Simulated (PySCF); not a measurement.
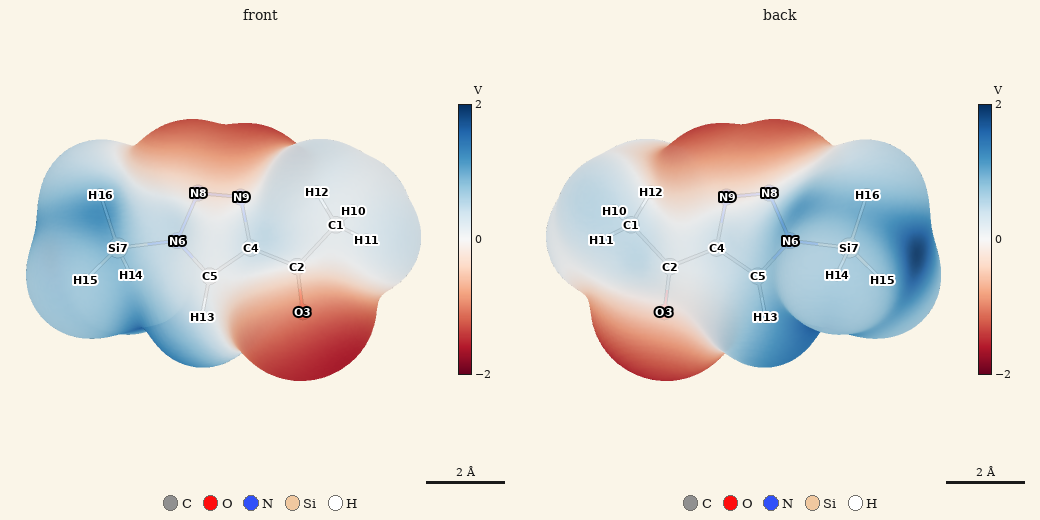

Figure. C4H7N3OSi. The electrostatic potential painted on the density surface at 0.001 e/bohr³, seen from the front and from behind; red is negative and blue positive.

Geometry: GFN2-xTB.

Computed with B3LYP/def2-SVPD, SCF density, gas phase in PySCF.

```xyz
16

C    -3.0510    0.0198    0.6847
C    -1.9888    0.4603   -0.2816
O    -2.2156    1.0283   -1.3267
C    -0.6194    0.1347    0.1359
C     0.5705    0.3080   -0.5482
N     1.5324   -0.1482    0.2768
Si    3.2834   -0.2802    0.0684
N     0.9484   -0.5771    1.4159
N    -0.3021   -0.4168    1.3396
H    -3.0862   -1.0682    0.6899
H    -4.0182    0.4158    0.3890
H    -2.7907    0.3407    1.6897
H     0.7776    0.7047   -1.5185
H     3.4885   -1.2639   -0.9938
H     3.7262    1.0499   -0.3452
H     3.7375   -0.6990    1.3826
```

Describe the electrostatic potential map.

The most negative region (about −1.6 V) lies over O3, the most positive (about +1.8 V) over Si7. O3 is a likely acceptor of a hydrogen bond.

Cost: the TDDFT B3LYP/def2-SVPD run behind this (16 atoms in its input) took 2.7 min of wall time on one thread (processor not recorded).
